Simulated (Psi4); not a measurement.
Geometry relaxation of H₂ (part 1 of 4)

- system: H₂, SMILES [H][H]
- method: SVWN-RPA/aug-cc-pVDZ, RKS (Psi4 1.11)

The geometry comes from this level: UFF from SMILES.

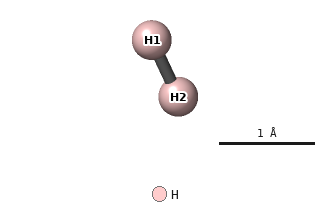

Figure 1. The starting structure (ball-and-stick view, seen at an oblique angle; atoms are numbered from 1 in the order of the input). Bond lengths as drawn: H–H 0.71 Å.

### Input file (job.py)
```python
import psi4
from rdkit import Chem
from rdkit.Chem import AllChem

psi4.set_memory('1600 MB')
psi4.set_num_threads(1)
psi4.set_output_file('run.log', False)

rd = Chem.AddHs(Chem.MolFromSmiles('[H][H]'))
AllChem.EmbedMolecule(rd, randomSeed=787)
AllChem.UFFOptimizeMolecule(rd, maxIters=2000)
atoms = '\n'.join(Chem.MolToXYZBlock(rd).splitlines()[2:])
m = psi4.geometry('0 1\n' + atoms + '')

psi4.set_options({
    'basis': 'aug-cc-pVDZ',
    'geom_maxiter': 60,
})

e_tot, wfn = psi4.optimize("svwn", return_wfn=True)
print(f'total energy {e_tot:.8f} hartree = {e_tot * 27.211386:.5f} eV')
print(m.to_string(dtype='xyz', units='Angstrom'))
for k, v in sorted(psi4.core.scalar_variables().items()):
    print(f'{k:45s} {v:18.10f}')
```

Launched with:
```bash
python job.py
```

### The program's output
```
:00:52:43,60 INFO     [psi4.optking.optwrapper:318] Creating a UserComputer
:00:52:43,60 INFO     [psi4.optking.optwrapper:326]
    			-----------------------------------------

    			 OPTKING 3.0: for geometry optimizations

    			        with contributions from

    			-----------------------------------------

:00:52:43,60 INFO     [psi4.optking.optwrapper:356]
		 -- Optimization Parameters --
	GEOM_MAXITER                   =              60
	ALG_GEOM_MAXITER               =              50
	PRINT                          =               1
	OPT_TYPE                       =             MIN
	STEP_TYPE                      =             RFO
	PROGRAM                        =            PSI4
	STEEPEST_DESCENT_TYPE          =         OVERLAP
	CONJUGATE_GRADIENT_TYPE        =        FLETCHER
	OPT_COORDINATES                =        INTERNAL
	RFO_FOLLOW_ROOT                =           False
	RFO_ROOT                       =               0
	ACCEPT_SYMMETRY_BREAKING       =           False
	DYNAMIC_LVL                    =               0
	DYNAMIC_LVL_MAX                =               0
	IRC_STEP_SIZE                  =             0.2
	IRC_DIRECTION                  =         FORWARD
	IRC_POINTS                     =              20
	IRC_MODE                       =          NORMAL
	IRC_CONVERGENCE                =            -0.7
	INTRAFRAG_STEP_LIMIT           =             0.5
	INTRAFRAG_STEP_LIMIT_MIN       =           0.001
	INTRAFRAG_STEP_LIMIT_MAX       =             1.0
	INTERFRAG_STEP_LIMIT           =             0.5
	INTERFRAG_STEP_LIMIT_MIN       =           0.001
	INTERFRAG_STEP_LIMIT_MAX       =             1.0
	ENSURE_BT_CONVERGENCE          =           False
	SIMPLE_STEP_SCALING            =           False
	CONSECUTIVE_BACKSTEPS          =               0
	RFO_NORMALIZATION_MAX          =             100
	RSRFO_ALPHA_MAX                =     100000000.0
	PRINT_TRAJECTORY_XYZ_FILE      =           False
	WRITE_TRAJECTORY               =           False
	FROZEN_DISTANCE                =
	FROZEN_BEND                    =
gradient() will perform analytic gradient computation.

   => Loading Basis Set <=

    Name: AUG-CC-PVDZ
    Role: ORBITAL
    Keyword: BASIS

         ---------------------------------------------------------
                                   SCF
                              RKS Reference
                        1 Threads,   1525 MiB Core
         ---------------------------------------------------------

  ==> Geometry <==

    Molecular point group: d2h
    Full point group: D_inf_h

    Geometry (in Angstrom), charge = 0, multiplicity = 1:

       Center              X                  Y                   Z               Mass
    ------------   -----------------  -----------------  -----------------  -----------------
         H            0.354000000000     0.000000000000     0.000000000000     1.007825032230
         H           -0.354000000000    -0.000000000000     0.000000000000     1.007825032230

  Running in d2h symmetry.

  Rotational constants: A = ************  B =     66.73825  C =     66.73825 [cm^-1]
  Rotational constants: A = ************  B = 2000762.49831  C = 2000762.49831 [MHz]
  Nuclear repulsion =    0.747425438799435

  Charge       = 0
  Multiplicity = 1
  Electrons    = 2
  Nalpha       = 1
  Nbeta        = 1

  ==> Algorithm <==

  SCF Algorithm Type is DF.
  DIIS enabled.
  MOM disabled.
  Fractional occupation disabled.
  Guess Type is SAD.
  Energy threshold   = 1.00e-08
  Density threshold  = 1.00e-08
  Integral threshold = 1.00e-12

  ==> Primary Basis <==

  Basis Set: AUG-CC-PVDZ
    Blend: AUG-CC-PVDZ
    Number of shells: 10
    Number of basis functions: 18
    Number of Cartesian functions: 18
    Spherical Harmonics?: true
    Max angular momentum: 1

  ==> DFT Potential <==

   => LibXC <=

    Version 7.1.2

   => Composite Functional: SVWN <=

    Slater exchange
    Vosko, Wilk & Nusair (VWN5_RPA)

    Deriv               =              1
    GGA                 =          FALSE
    Meta                =          FALSE

    Exchange Hybrid     =          FALSE
    MP2 Hybrid          =          FALSE

   => Exchange Functionals <=

    1.0000         XC_LDA_X

   => Correlation Functionals <=

    1.0000   XC_LDA_C_VWN_RPA

   => LibXC Density Thresholds  <==

    XC_LDA_C_VWN_RPA:  1.00E-15
    XC_LDA_X:  1.00E-15

   => Molecular Quadrature <=

    Radial Scheme          =       TREUTLER
    Pruning Scheme         =           NONE
    Nuclear Scheme         =       TREUTLER

    Blocking Scheme        =         OCTREE
    BS radius alpha        =              1
    Pruning alpha          =              1
    Radial Points          =             75
    Spherical Points       =            302
    Total Points           =          44640
    Total Blocks           =            394
    Max Points             =            254
    Max Functions          =             18
    Weights Tolerance      =       1.00E-15

   => Loading Basis Set <=

    Name: (AUG-CC-PVDZ AUX)
    Role: JKFIT
 [ 0.05584153  0.00000000  0.00000000]]
	   0.438017

	         Geometry (au)                                       Gradient (au)
   0.6689630484   0.0000000000   0.0000000000		  -0.0558415347  -0.0000000000   0.0000000000
  -0.6689630484  -0.0000000000   0.0000000000		   0.0558415347   0.0000000000   0.0000000000

	        --- Internal Coordinate Step in ANG or DEG, aJ/ANG or AJ/DEG ---
	-------------------------------------------------------------------------------
	           Coordinate      Previous         Force          Change          New
	           ----------      --------        ------          ------        ------
	               R(1,2)       0.70800        0.46006        0.06640       0.77440
	-------------------------------------------------------------------------------

	                            ===> Fragment 1 <==

	 Z (Atomic Numbers)          Masses                          Geom
	       1.000000             1.007825          0.73170303  0.00000000  0.00000000
	       1.000000             1.007825         -0.73170303 -0.00000000  0.00000000

	 - Coordinate -           - BOHR/RAD -       - ANG/DEG -
	 R(1,2)           =         1.463406           0.774401

	                                 ==> Convergence Check <==

	Measures of convergence in internal coordinates in au.

	Criteria marked as inactive (o), active & met (*), and active & unmet ( ).

	----------------------------------------------------------------------------------------------~
	   Step    Total Energy     Delta E     Max Force     RMS Force      Max Disp      RMS Disp   ~
	----------------------------------------------------------------------------------------------~
	  Convergence Criteria     1.00e-06 *    3.00e-04 *             o    1.20e-03 *             o~
	----------------------------------------------------------------------------------------------~
	     1      -1.16483903   -1.16e+00      5.58e-02      5.58e-02 o    1.25e-01      1.25e-01 o  ~
	----------------------------------------------------------------------------------------------

 [ 0.00306031  0.00000000  0.00000000]]

 	   0.420635

	   0.420635

	         Geometry (au)                                       Gradient (au)
   0.7317030263   0.0000000000   0.0000000000		  -0.0030603141  -0.0000000000   0.0000000000
  -0.7317030263  -0.0000000000   0.0000000000		   0.0030603141   0.0000000000   0.0000000000

	Current energy:        -1.1683102596
	Energy change for the previous step:
		Actual       :        -0.0034712284
		Projected    :        -0.0035034967

	        --- Internal Coordinate Step in ANG or DEG, aJ/ANG or AJ/DEG ---
	-------------------------------------------------------------------------------
	           Coordinate      Previous         Force          Change          New
	           ----------      --------        ------          ------        ------
	               R(1,2)       0.77440        0.02521        0.00385       0.77825
	-------------------------------------------------------------------------------

	                            ===> Fragment 1 <==

	 Z (Atomic Numbers)          Masses                          Geom
	       1.000000             1.007825          0.73534057  0.00000000  0.00000000
	       1.000000             1.007825         -0.73534057 -0.00000000  0.00000000

	 - Coordinate -           - BOHR/RAD -       - ANG/DEG -
	 R(1,2)           =         1.470681           0.778251

	                                 ==> Convergence Check <==

	Measures of convergence in internal coordinates in au.

	Criteria marked as inactive (o), active & met (*), and active & unmet ( ).

	----------------------------------------------------------------------------------------------
	   Step    Total Energy     Delta E     Max Force     RMS Force      Max Disp      RMS Disp
	----------------------------------------------------------------------------------------------
	  Convergence Criteria     1.00e-06 *    3.00e-04 *             o    1.20e-03 *             o
	----------------------------------------------------------------------------------------------
	     2      -1.16831026   -3.47e-03      3.06e-03      3.06e-03 o    7.28e-03      7.28e-03 o  ~
	----------------------------------------------------------------------------------------------

 [ 0.00060966  0.00000000  0.00000000]]

 	   0.416044

	   0.416044

	         Geometry (au)                                       Gradient (au)
   0.7353405678   0.0000000000   0.0000000000		  -0.0006096618  -0.0000000000   0.0000000000
  -0.7353405678  -0.0000000000   0.0000000000		   0.0006096618   0.0000000000   0.0000000000

	Current energy:        -1.1683235745
	Energy change for the previous step:
		Actual       :        -0.0000133149
		Projected    :        -0.0000111320

	        --- Internal Coordinate Step in ANG or DEG, aJ/ANG or AJ/DEG ---
	-------------------------------------------------------------------------------
	           Coordinate      Previous         Force          Change          New
	           ----------      --------        ------          ------        ------
	               R(1,2)       0.77825        0.00502        0.00078       0.77903
	-------------------------------------------------------------------------------

	                            ===> Fragment 1 <==

	 Z (Atomic Numbers)          Masses                          Geom
	       1.000000             1.007825          0.73607326  0.00000000  0.00000000
	       1.000000             1.007825         -0.73607326 -0.00000000  0.00000000

	 - Coordinate -           - BOHR/RAD -       - ANG/DEG -
	 R(1,2)           =         1.472147           0.779026

	                                 ==> Convergence Check <==

	Measures of convergence in internal coordinates in au.

	Criteria marked as inactive (o), active & met (*), and active & unmet ( ).

	----------------------------------------------------------------------------------------------
	   Step    Total Energy     Delta E     Max Force     RMS Force      Max Disp      RMS Disp
	----------------------------------------------------------------------------------------------
	  Convergence Criteria     1.00e-06 *    3.00e-04 *             o    1.20e-03 *             o
	----------------------------------------------------------------------------------------------
	     3      -1.16832357   -1.33e-05      6.10e-04      6.10e-04 o    1.47e-03      1.47e-03 o  ~
	----------------------------------------------------------------------------------------------

 [ 0.00012299  0.00000000  0.00000000]]

 	   0.415127

	   0.415127

	         Geometry (au)                                       Gradient (au)
   0.7360732561   0.0000000000   0.0000000000		  -0.0001229903  -0.0000000000   0.0000000000
  -0.7360732561  -0.0000000000   0.0000000000		   0.0001229903   0.0000000000   0.0000000000

	Current energy:        -1.1683241111
	Energy change for the previous step:
		Actual       :        -0.0000005366
		Projected    :        -0.0000004467

	        --- Internal Coordinate Step in ANG or DEG, aJ/ANG or AJ/DEG ---
	-------------------------------------------------------------------------------
	           Coordinate      Previous         Force          Change          New
	           ----------      --------        ------          ------        ------
	               R(1,2)       0.77903        0.00101        0.00016       0.77918
	-------------------------------------------------------------------------------

	                            ===> Fragment 1 <==

	 Z (Atomic Numbers)          Masses                          Geom
	       1.000000             1.007825          0.73622139  0.00000000  0.00000000
	       1.000000             1.007825         -0.73622139 -0.00000000  0.00000000

	 - Coordinate -           - BOHR/RAD -       - ANG/DEG -
	 R(1,2)           =         1.472443           0.779183

	                                 ==> Convergence Check <==

	Measures of convergence in internal coordinates in au.

	Criteria marked as inactive (o), active & met (*), and active & unmet ( ).

	----------------------------------------------------------------------------------------------
	   Step    Total Energy     Delta E     Max Force     RMS Force      Max Disp      RMS Disp
	----------------------------------------------------------------------------------------------
	  Convergence Criteria     1.00e-06 *    3.00e-04 *             o    1.20e-03 *             o
	----------------------------------------------------------------------------------------------
	     4      -1.16832411   -5.37e-07 *    1.23e-04 *    1.23e-04 o    2.96e-04 *    2.96e-04 o  ~
	----------------------------------------------------------------------------------------------

	                      ===> Final Convergence Report <===
```

Timing: the Psi4 run behind this (2 atoms in its input) took 2.7 s of wall time on one thread of Intel Xeon 6975P-C (Granite Rapids). The host was shared with other jobs.
